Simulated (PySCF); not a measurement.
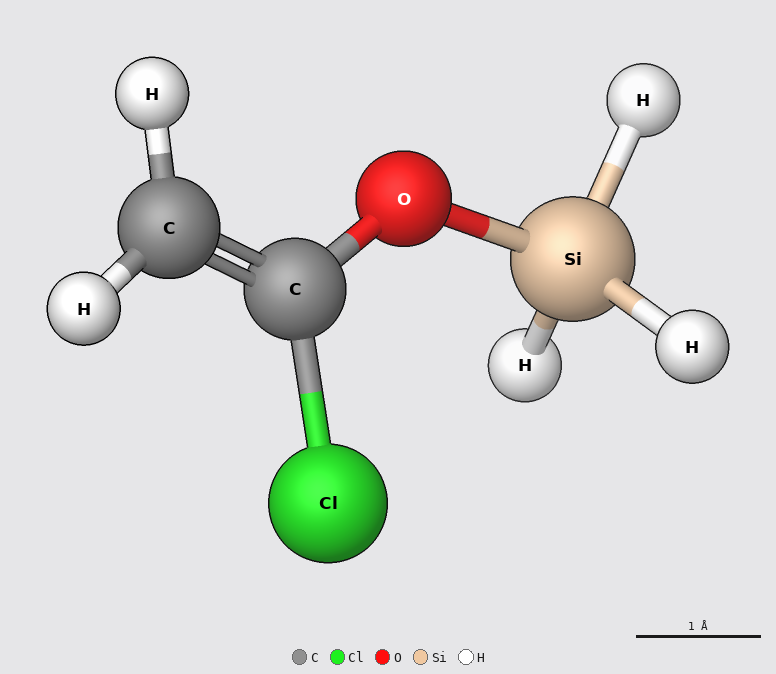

Simulated data, not a measurement (program: PySCF).

The picture shows a molecular structure as a ball-and-stick model. Double and triple bonds are drawn as two and three sticks.

Identify the structure.

The molecule is C₂H₅ClOSi. Its SMILES string is `C=C(Cl)O[SiH3]`. It has no ring. Among its groups: alkene, C–Cl bond, Si–H bond, Si–O bond. Coordination: 2 C trigonal planar; 1 O bent; 1 Si tetrahedral.

Cost: the PBE0-D3(BJ)/def2-SVP geometry optimisation behind this (10 atoms in its input) needed 25 s of wall time on one thread of Arm Neoverse V1, with a peak memory of 0.41 GiB. The host was shared, so the time is rough.
